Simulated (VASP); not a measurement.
# How precision settings and SCF solver change a VASP run on Pt

Aim: find what the precision settings and SCF solver change for Pt, and what they cost. The series runs use LDA. The precision settings tried: PREC = Low; PREC = Medium; PREC = Normal; PREC = Single; PREC = Accurate; LREAL = Auto; ADDGRID = .TRUE.; LASPH = .FALSE.. The SCF solver tried: ALGO = Normal; ALGO = Fast; ALGO = VeryFast; ALGO = All; ALGO = Damped; AMIX = 0.1, BMIX = 0.01; AMIX = 0.8; IMIX = 1, AMIX = 0.2. The start is a cell from a database of measured crystal structures.

Program: VASP 6.6.1. Level of theory: LDA; plane waves and PAW (Pt). Results are calculated unless marked as measured.

**1. The starting structure**

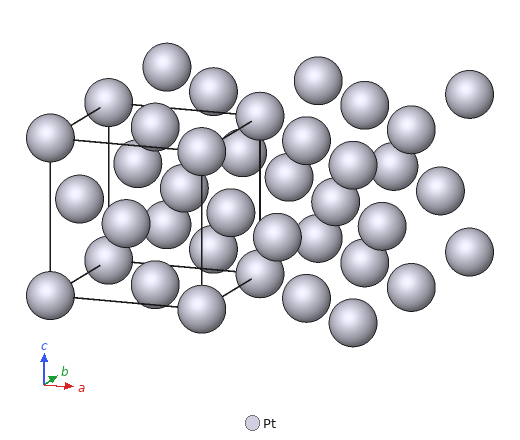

Start, viewed slightly off an axis; platinum light grey. 2×2×1 cells are drawn. This picture shows the conventional cell, with its axes. Some periodic images of atoms are drawn too.

Structure file:

```
Pt
1.0
     0.00000    1.96090    1.96090
     1.96090    0.00000    1.96090
     1.96090    1.96090    0.00000
Pt
1
Direct
  0.00000 0.00000 0.00000
```

**2. Precision settings: PREC = Low**

PREC sets the FFT grids, and LREAL, ADDGRID and LASPH trade speed for accuracy. LDA, the lowest rung, knows the local density alone.

The input, INCAR:

```
SYSTEM = Pt
PREC = Low
ENCUT = 400
EDIFF = 1E-06
NELM = 100
ISMEAR = -1
SIGMA = 0.05
LREAL = .FALSE.
ALGO = Normal
GGA = CA
NBANDS = 11
LASPH = .TRUE.
LORBIT = 11
LWAVE = .FALSE.
LCHARG = .FALSE.
KPAR = 2
ISIF = 2
```

The input, POSCAR:

```
Pt
1.0
    0.0000000000      1.9609000000      1.9609000000
    1.9609000000      0.0000000000      1.9609000000
    1.9609000000      1.9609000000      0.0000000000
Pt
1
Direct
    0.0000000000      0.0000000000      0.0000000000
```

The input, KPOINTS:

```
Automatic mesh
0
Gamma
8 8 8
0 0 0
```

PAW data sets: Pt (PBE family, release 64).

Run with:

```console
> mpirun -np 2 vasp_std
```

Output:

```text
[banner, memory and clock lines left out]
running    2 mpi-ranks, on    1 nodes
 distrk:  each k-point on    1 cores,    2 groups
 distr:  one band on    1 cores,    1 groups

 POSCAR found type information on POSCAR Pt
 POSCAR found :  1 types and       1 ions
|                                                                             |
|               ----> ADVICE to this user running VASP <----                  |
|                                                                             |
|     You enforced a specific xc type in the INCAR file but a different       |
|     [... a line on the potential file left out ...]
|     I HOPE YOU KNOW WHAT YOU ARE DOING!                                     |
|                                                                             |

 LDA part: xc-table for (Slater(with rela. corr.)+CA(PZ))
 , standard interpolation
 POSCAR, INCAR and KPOINTS ok, starting setup
 FFT: planning ... GRIDC
 FFT: planning ... GRID_SOFT
 FFT: planning ... GRID
 WAVECAR not read
 entering main loop
       N       E                     dE             d eps       ncg     rms          rms(c)
DAV:   1     0.278744566022E+02    0.27874E+02   -0.44779E+03   710   0.662E+02
DAV:   2    -0.762984900143E+01   -0.35504E+02   -0.34206E+02   743   0.153E+02
DAV:   3    -0.808578340383E+01   -0.45593E+00   -0.45415E+00   733   0.157E+01
DAV:   4    -0.808764651397E+01   -0.18631E-02   -0.18630E-02   743   0.122E+00
DAV:   5    -0.808766100037E+01   -0.14486E-04   -0.14486E-04   743   0.956E-02    0.137E+01
DAV:   6    -0.758291078743E+01    0.50475E+00   -0.11588E+00   689   0.857E+00    0.650E+00
DAV:   7    -0.752866919168E+01    0.54242E-01   -0.18535E-01   746   0.332E+00    0.244E+00
DAV:   8    -0.752409595258E+01    0.45732E-02   -0.60351E-03   683   0.724E-01    0.884E-01
DAV:   9    -0.752352720289E+01    0.56875E-03   -0.21548E-04   704   0.140E-01    0.328E-02
DAV:  10    -0.752353065403E+01   -0.34511E-05   -0.29301E-06   784   0.123E-02    0.919E-03
DAV:  11    -0.752353100109E+01   -0.34705E-06   -0.98974E-08   412   0.242E-03
   1 F= -.75235310E+01 E0= -.75162140E+01  d E =-.146341E-01
```

The job ended after 2.2 s (2 MPI ranks of AMD EPYC 7R43, shared host; peak memory 0.13 GiB; 2.9 s of CPU time).

The logs omit lines about the potential files and the build; timing stands in the text.

OUTCAR, selected parts (step 2):

```text
ion  position               nearest neighbor table
   1  0.000  0.000  0.000-

  LATTYP: Found a face centered cubic cell.
 ALAT       =     3.9218000000

 Subroutine GETGRP returns: Found 48 space group operations
 (whereof 48 operations were pure point group operations)

The static configuration has the point symmetry O_h .

 Found     29 irreducible k-points:

   k-points           NKPTS =     29   k-points in BZ     NKDIM =     29   number of bands    NBANDS=     11

   dimension x,y,z NGX =    14 NGY =   14 NGZ =   14
   dimension x,y,z NGXF=    14 NGYF=   14 NGZF=   14

   ENCUT  =  400.0 eV  29.40 Ry    5.42 a.u.   4.52  4.52  4.52*2*pi/ulx,y,z

   NELECT =      10.0000    total number of electrons

 k-points in reciprocal lattice and weights: Automatic mesh
   0.00000000  0.00000000  0.00000000       0.002
   0.12500000  0.00000000  0.00000000       0.016
   0.25000000  0.00000000  0.00000000       0.016
   0.37500000  0.00000000  0.00000000       0.016
   0.50000000  0.00000000  0.00000000       0.008
   0.12500000  0.12500000  0.00000000       0.012
   0.25000000  0.12500000  0.00000000       0.047
   0.37500000  0.12500000  0.00000000       0.047
   0.50000000  0.12500000  0.00000000       0.047
[...]
-0.37500000  0.50000000  0.12500000       0.023
  -0.25000000  0.50000000  0.25000000       0.012

 average (electrostatic) potential at core
       1 -62.9288

 E-fermi :  10.9313

 k-point     1 :       0.0000    0.0000    0.0000
  band No.  band energies     occupation
    ...
      2       7.1406      2.00000
      3       7.1406      2.00000
      4       7.1406      2.00000
      5       9.3374      2.00000
      6       9.3374      2.00000
      7      25.6846      0.00000
      8      30.6036      0.00000
      9      30.6036      0.00000
     10      30.6037      0.00000
     11      35.9854      0.00000

 k-point     2 :       0.1250    0.0000    0.0000
  band No.  band energies     occupation
    ...
      2       6.8981      2.00000
      3       7.3620      2.00000
      4       7.3620      2.00000
      5       9.2350      2.00000
      6       9.2351      2.00000
      7      26.5802      0.00000
      8      28.1466      0.00000
      9      31.5446      0.00000
     10      31.5446      0.00000
     11      37.2264      0.00000

 k-point     3 :       0.2500    0.0000    0.0000
  band No.  band energies     occupation
    ...
      2       6.7953      2.00000
      3       7.5231      2.00000
      4       7.5232      2.00000
      5       9.5096      2.00000
      6       9.5097      2.00000
      7      24.2926      0.00000
      8      27.4219      0.00000
      9      33.6244      0.00000
     10      33.6244      0.00000
     11      34.5120      0.00000

  Total       -0.4796975     -0.4796975     -0.4796975      0.0000000      0.0000000      0.0000000
  in kB      -50.9661361    -50.9661361    -50.9661361      0.0000000      0.0000000      0.0000000
  external PRESSURE =     -50.9661361 kB  Pullay stress =       0.0000000 kB

  energy-cutoff  :      400.00
  volume of cell :       15.08
      direct lattice vectors                 reciprocal lattice vectors
     0.000000000  1.960900000  1.960900000    -0.254984956  0.254984956  0.254984956
     1.960900000  0.000000000  1.960900000     0.254984956 -0.254984956  0.254984956
     1.960900000  1.960900000  0.000000000     0.254984956  0.254984956 -0.254984956

 POSITION                                       TOTAL-FORCE (eV/Angst)
 -----------------------------------------------------------------------------------
      0.00000      0.00000      0.00000         0.000000      0.000000      0.000000
 -----------------------------------------------------------------------------------
    total drift:                                0.000000     -0.000000      0.000000

  FREE ENERGIE OF THE ION-ELECTRON SYSTEM (eV)
  ---------------------------------------------------
  free  energy   TOTEN  =        -7.5235310011 eV

  energy  without entropy=       -7.5088969000  energy(sigma->0) =       -7.51621395

 total charge
# of ion       s       p       d       tot
------------------------------------------
    1        0.639   0.620   8.027   9.286

[... 3 further parts left out ...]
```

The k-mesh is coarse for a metal. The PAW data sets were made with PBE, though LDA sets exist; this is a small mismatch.

Numbers from this step:

```yaml
scf_cycles: 11
electrons: 10
bands: 11
irreducible_k_points: 29
symmetry_operations: 48
free_energy_toten: -7.524 eV
energy_at_zero_smearing: -7.516 eV
fermi_energy: 10.93 eV
pressure: -5.097 GPa
metallic: yes
```

The series starts at -7.5162 eV an atom and -5.10 GPa, after 11 cycles in 2.2 s.

**3. Precision settings: PREC = Medium**

Edit INCAR of step 2 so:

```diff
@@ -1,3 +1,3 @@
 SYSTEM = Pt
-PREC = Low
+PREC = Medium
 ENCUT = 400
```

POSCAR is that of step 2.

KPOINTS is that of step 2.

Run with:

```console
> mpirun -np 2 vasp_std
```

Output:

```text
[banner, memory and clock lines left out]
running    2 mpi-ranks, on    1 nodes
[...]
[... a notice as in an earlier step ...]

 LDA part: xc-table for (Slater(with rela. corr.)+CA(PZ))
 , standard interpolation
 POSCAR, INCAR and KPOINTS ok, starting setup
[...]
entering main loop
       N       E                     dE             d eps       ncg     rms          rms(c)
DAV:   1     0.278751368685E+02    0.27875E+02   -0.44779E+03   710   0.662E+02
DAV:   2    -0.762917748003E+01   -0.35504E+02   -0.34206E+02   743   0.153E+02
DAV:   3    -0.808511371369E+01   -0.45594E+00   -0.45415E+00   733   0.157E+01
DAV:   4    -0.808697684375E+01   -0.18631E-02   -0.18630E-02   743   0.122E+00
[...]
DAV:   9    -0.752280038485E+01    0.56899E-03   -0.21555E-04   707   0.140E-01    0.328E-02
DAV:  10    -0.752280383641E+01   -0.34516E-05   -0.29307E-06   781   0.123E-02    0.919E-03
DAV:  11    -0.752280418375E+01   -0.34734E-06   -0.98992E-08   409   0.242E-03
   1 F= -.75228042E+01 E0= -.75154880E+01  d E =-.146323E-01
```

Run time: 2.4 s. Hardware: 2 MPI ranks; peak memory 0.13 GiB; 3.1 s of CPU time.

From OUTCAR (step 3):

```text
  Total       -0.4786720     -0.4786720     -0.4786720     -0.0000000     -0.0000000      0.0000000
  in kB      -50.8571816    -50.8571816    -50.8571816     -0.0000000     -0.0000000      0.0000000
  external PRESSURE =     -50.8571816 kB  Pullay stress =       0.0000000 kB

 POSITION                                       TOTAL-FORCE (eV/Angst)
 -----------------------------------------------------------------------------------
      0.00000      0.00000      0.00000         0.000000     -0.000000      0.000000
 -----------------------------------------------------------------------------------
    total drift:                               -0.000000     -0.000000      0.000000

  FREE ENERGIE OF THE ION-ELECTRON SYSTEM (eV)
  ---------------------------------------------------
  free  energy   TOTEN  =        -7.5228041837 eV

  energy  without entropy=       -7.5081718497  energy(sigma->0) =       -7.51548802

[... 2 parts as in an earlier step ...]

[... 1 further part left out ...]
[key lines of the parts left out:]
E-fermi :  10.9314
```

Against the first of the series the energy moves by +0.73 meV an atom and the pressure by +0.01 GPa, after 11 cycles in 2.4 s.

**4. Precision settings: PREC = Normal**

Edit INCAR of step 3 so:

```diff
@@ -1,3 +1,3 @@
 SYSTEM = Pt
-PREC = Medium
+PREC = Normal
 ENCUT = 400
```

POSCAR is that of step 3.

KPOINTS is that of step 3.

Run with:

```console
> mpirun -np 2 vasp_std
```

Output:

```text
[... set-up lines as in an earlier step ...]
 entering main loop
       N       E                     dE             d eps       ncg     rms          rms(c)
DAV:   1     0.278752836703E+02    0.27875E+02   -0.44779E+03   710   0.662E+02
DAV:   2    -0.762903675235E+01   -0.35504E+02   -0.34206E+02   743   0.153E+02
DAV:   3    -0.808497344946E+01   -0.45594E+00   -0.45415E+00   733   0.157E+01
DAV:   4    -0.808683658312E+01   -0.18631E-02   -0.18630E-02   743   0.122E+00
[...]
DAV:   9    -0.752264296825E+01    0.56904E-03   -0.21556E-04   707   0.140E-01    0.328E-02
DAV:  10    -0.752264641827E+01   -0.34500E-05   -0.29308E-06   781   0.123E-02    0.919E-03
DAV:  11    -0.752264676694E+01   -0.34867E-06   -0.98999E-08   409   0.242E-03
   1 F= -.75226468E+01 E0= -.75153309E+01  d E =-.146318E-01
```

Wall time 2.2 s (2 MPI ranks); peak memory 0.14 GiB.

Parts of OUTCAR (step 4):

```text
  Total       -0.4794620     -0.4794620     -0.4794620      0.0000000      0.0000000      0.0000000
  in kB      -50.9411147    -50.9411147    -50.9411147      0.0000000      0.0000000      0.0000000
  external PRESSURE =     -50.9411147 kB  Pullay stress =       0.0000000 kB

 POSITION                                       TOTAL-FORCE (eV/Angst)
 -----------------------------------------------------------------------------------
      0.00000      0.00000      0.00000         0.000000      0.000000     -0.000000
 -----------------------------------------------------------------------------------
    total drift:                               -0.000000     -0.000000      0.000000

  FREE ENERGIE OF THE ION-ELECTRON SYSTEM (eV)
  ---------------------------------------------------
  free  energy   TOTEN  =        -7.5226467669 eV

  energy  without entropy=       -7.5080149718  energy(sigma->0) =       -7.51533087

[... 2 parts as in an earlier step ...]

[... 1 further part left out ...]
[key lines of the parts left out:]
E-fermi :  10.9314
```

Against the first of the series the energy moves by +0.88 meV an atom while the pressure stays within 0.01 GPa, after 11 cycles in 2.2 s.

**5. Precision settings: PREC = Single**

Edit INCAR of step 4 so:

```diff
@@ -1,3 +1,3 @@
 SYSTEM = Pt
-PREC = Normal
+PREC = Single
 ENCUT = 400
```

POSCAR is that of step 4.

KPOINTS is that of step 4.

Run with:

```console
> mpirun -np 2 vasp_std
```

Output:

```text
[... set-up lines as in an earlier step ...]
 entering main loop
       N       E                     dE             d eps       ncg     rms          rms(c)
DAV:   1     0.278751219854E+02    0.27875E+02   -0.44780E+03   710   0.662E+02
DAV:   2    -0.762918935909E+01   -0.35504E+02   -0.34206E+02   743   0.153E+02
DAV:   3    -0.808512106086E+01   -0.45593E+00   -0.45414E+00   733   0.157E+01
DAV:   4    -0.808698416022E+01   -0.18631E-02   -0.18630E-02   743   0.122E+00
[...]
DAV:   9    -0.752280930775E+01    0.56897E-03   -0.21553E-04   707   0.140E-01    0.328E-02
DAV:  10    -0.752281275680E+01   -0.34490E-05   -0.29302E-06   781   0.123E-02    0.919E-03
DAV:  11    -0.752281310227E+01   -0.34547E-06   -0.98986E-08   409   0.242E-03
   1 F= -.75228131E+01 E0= -.75154969E+01  d E =-.146323E-01
```

The job ended after 2.8 s (2 MPI ranks; peak memory 0.14 GiB; 4.2 s of CPU time).

From OUTCAR (step 5):

```text
  Total       -0.4787133     -0.4787133     -0.4787133     -0.0000000      0.0000000     -0.0000000
  in kB      -50.8615672    -50.8615672    -50.8615672     -0.0000000      0.0000000     -0.0000000
  external PRESSURE =     -50.8615672 kB  Pullay stress =       0.0000000 kB

  FREE ENERGIE OF THE ION-ELECTRON SYSTEM (eV)
  ---------------------------------------------------
  free  energy   TOTEN  =        -7.5228131023 eV

  energy  without entropy=       -7.5081807699  energy(sigma->0) =       -7.51549694

[... 3 parts as in an earlier step ...]

[... 1 further part left out ...]
[key lines of the parts left out:]
E-fermi :  10.9314
```

Against the first of the series the energy moves by +0.72 meV an atom and the pressure by +0.01 GPa, after 11 cycles in 2.8 s.

**6. Precision settings: PREC = Accurate**

Edit INCAR of step 5 so:

```diff
@@ -1,3 +1,3 @@
 SYSTEM = Pt
-PREC = Single
+PREC = Accurate
 ENCUT = 400
```

POSCAR is that of step 5.

KPOINTS is that of step 5.

Run with:

```console
> mpirun -np 2 vasp_std
```

Output:

```text
[... set-up lines as in an earlier step ...]
 entering main loop
       N       E                     dE             d eps       ncg     rms          rms(c)
DAV:   1     0.278752716800E+02    0.27875E+02   -0.44780E+03   710   0.662E+02
DAV:   2    -0.762904618195E+01   -0.35504E+02   -0.34206E+02   743   0.153E+02
DAV:   3    -0.808497838765E+01   -0.45593E+00   -0.45414E+00   733   0.157E+01
DAV:   4    -0.808684149046E+01   -0.18631E-02   -0.18630E-02   743   0.122E+00
[...]
DAV:   9    -0.752265136508E+01    0.56901E-03   -0.21553E-04   707   0.140E-01    0.328E-02
DAV:  10    -0.752265481357E+01   -0.34485E-05   -0.29303E-06   781   0.123E-02    0.919E-03
DAV:  11    -0.752265516123E+01   -0.34766E-06   -0.98987E-08   409   0.242E-03
   1 F= -.75226552E+01 E0= -.75153393E+01  d E =-.146318E-01
```

Wall time 3.2 s (2 MPI ranks); peak memory 0.16 GiB.

OUTCAR, selected parts (step 6):

```text
  Total       -0.4795404     -0.4795404     -0.4795404     -0.0000000      0.0000000      0.0000000
  in kB      -50.9494468    -50.9494468    -50.9494468     -0.0000000      0.0000000      0.0000000
  external PRESSURE =     -50.9494468 kB  Pullay stress =       0.0000000 kB

  FREE ENERGIE OF THE ION-ELECTRON SYSTEM (eV)
  ---------------------------------------------------
  free  energy   TOTEN  =        -7.5226551612 eV

  energy  without entropy=       -7.5080233906  energy(sigma->0) =       -7.51533928

[... 3 parts as in an earlier step ...]

[... 1 further part left out ...]
[key lines of the parts left out:]
E-fermi :  10.9314
```

Against the first of the series the energy moves by +0.87 meV an atom while the pressure stays within 0.01 GPa, after 11 cycles in 3.2 s.

**7. Precision settings: LREAL = Auto**

Edit INCAR of step 6 so:

```diff
@@ -7,3 +7,3 @@
 SIGMA = 0.05
-LREAL = .FALSE.
+LREAL = Auto
 ALGO = Normal
```

POSCAR is that of step 6.

KPOINTS is that of step 6.

Run with:

```console
> mpirun -np 2 vasp_std
```

Output:

```text
[banner, memory and clock lines left out]
running    2 mpi-ranks, on    1 nodes
[...]
|                                                                             |
|               ----> ADVICE to this user running VASP <----                  |
|                                                                             |
|     You have a (more or less) 'small supercell' and for smaller cells       |
|     it is recommended to use the reciprocal-space projection scheme!        |
|     The real-space optimization is not efficient for small cells and it     |
|     is also less accurate ...                                               |
|     Therefore, set LREAL=.FALSE. in the INCAR file.                         |
|                                                                             |

 [... a notice as in an earlier step ...]

 LDA part: xc-table for (Slater(with rela. corr.)+CA(PZ))
 , standard interpolation
 POSCAR, INCAR and KPOINTS ok, starting setup
[...]
entering main loop
       N       E                     dE             d eps       ncg     rms          rms(c)
DAV:   1     0.278745713625E+02    0.27875E+02   -0.44780E+03   710   0.662E+02
DAV:   2    -0.762911721008E+01   -0.35504E+02   -0.34205E+02   743   0.153E+02
DAV:   3    -0.808504023338E+01   -0.45592E+00   -0.45413E+00   733   0.157E+01
DAV:   4    -0.808690324823E+01   -0.18630E-02   -0.18629E-02   743   0.122E+00
[...]
DAV:   9    -0.752276470995E+01    0.56896E-03   -0.21548E-04   707   0.140E-01    0.328E-02
DAV:  10    -0.752276815882E+01   -0.34489E-05   -0.29302E-06   781   0.123E-02    0.920E-03
DAV:  11    -0.752276850517E+01   -0.34636E-06   -0.98955E-08   412   0.242E-03
   1 F= -.75227685E+01 E0= -.75154524E+01  d E =-.146321E-01
```

Run time: 5 s. Hardware: 2 MPI ranks; peak memory 0.17 GiB; 8.1 s of CPU time.

Parts of OUTCAR (step 7):

```text
  Total       -0.4799221     -0.4799221     -0.4799221     -0.0000000      0.0000000     -0.0000000
  in kB      -50.9899978    -50.9899978    -50.9899978     -0.0000000      0.0000000     -0.0000000
  external PRESSURE =     -50.9899978 kB  Pullay stress =       0.0000000 kB

  FREE ENERGIE OF THE ION-ELECTRON SYSTEM (eV)
  ---------------------------------------------------
  free  energy   TOTEN  =        -7.5227685052 eV

  energy  without entropy=       -7.5081363893  energy(sigma->0) =       -7.51545245

[... 3 parts as in an earlier step ...]

[... 1 further part left out ...]
[key lines of the parts left out:]
E-fermi :  10.9314
```

Against PREC = Accurate, on which this run builds, the energy moves by -0.11 meV an atom while the pressure stays within 0.01 GPa, after 11 cycles in 5 s.

(Part 1 of 3 ends here.)

[Lines on the potential files, build, host, timing and source positions are cut from VASP's logs without a mark.]

[Logs are printed without paths, hosts, clocks, repeated set-up lines and the standing remarks that a program may print on its own settings, such as how far it seeks lower states.]

[Hosts, paths, dates, database ids (printed as entryN), source tags and the programs' standing remarks are cut or masked in the printed files.]

[A measured line is paired with the nearest computed mode of its activity, which favours agreement.]

[In band tables of VASP the shares of atoms and orbitals are scaled to a sum of 1 inside the atoms' spheres.]
